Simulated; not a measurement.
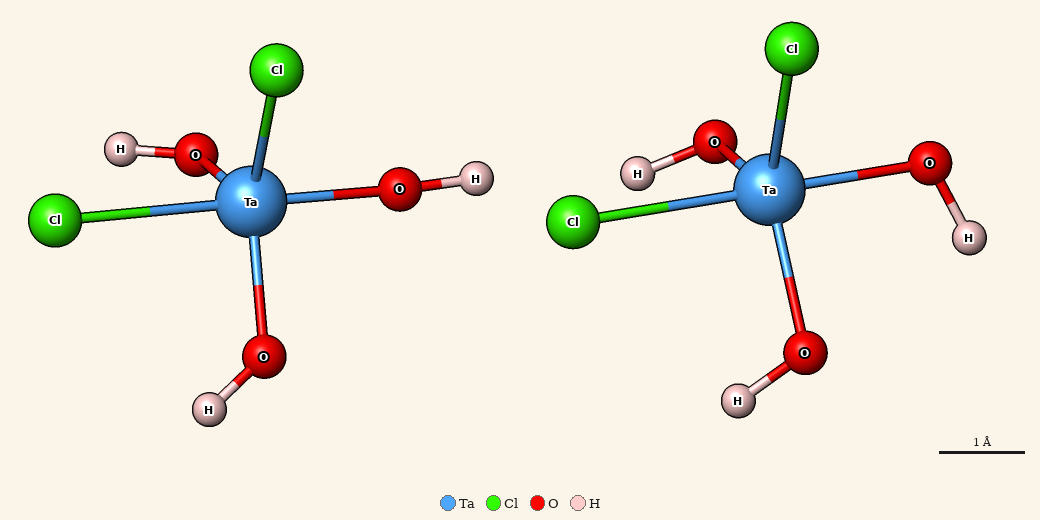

Two geometries of TaH₃O₃Cl₂, drawn at one scale. One is the start of a relaxation, the other its converged end. A ball-and-stick model, seen face on.

Computed with an electronic-structure code, RHF/def2-SVP. Set-up: no spin polarisation; force threshold 0.02 eV/Å; at most 40 steps.

> Which of the two is the end point?

The left one is the relaxed one. The run prepares the start of a later molecular dynamics calculation, from a guessed geometry. The energy falls by 1.699 eV in 12 accepted moves (14 points after the start). The largest force component goes from 3.4 to 0.0012 eV/Å. The line search rejected the trial steps at points 5, 12 of the run, counted from 0. The forces were under the threshold at step 11 (counted from 0), but the run went on from there. The largest move after the best rigid fit is that of an H atom, 0.78 Å. By element the largest moves are H 0.78 Å, O 0.33 Å, Cl 0.29 Å, Ta 0.16 Å. Among the contacts that change: O–Ta 2.020 → 1.855 Å, O–Ta 2.020 → 1.882 Å, Cl–Ta 2.470 → 2.350 Å, H–O 1.010 → 0.941 Å. Among the angles between lasting bonds that change: Ta–O–H 109.5° → 174.8°, Ta–O–H 109.5° → 130.4°, Ta–O–H 109.5° → 130.4°. Among other motions, groups turn about O–Ta by about 30°.

Limits of the set-up: Hartree-Fock leaves out electron correlation.

Time and hardware: the run behind this (9 atoms in its input) took 14 s on 4 threads of Intel Xeon 6975P-C (Granite Rapids), with a peak memory of 0.32 GiB. Command: `dft run input.yaml --threads 4 --pin off --max-ram 5120MiB --backend cpu --events-out ev --progress --plain --runs-dir out`. The host was shared, so the time is rough. The program was a development build.
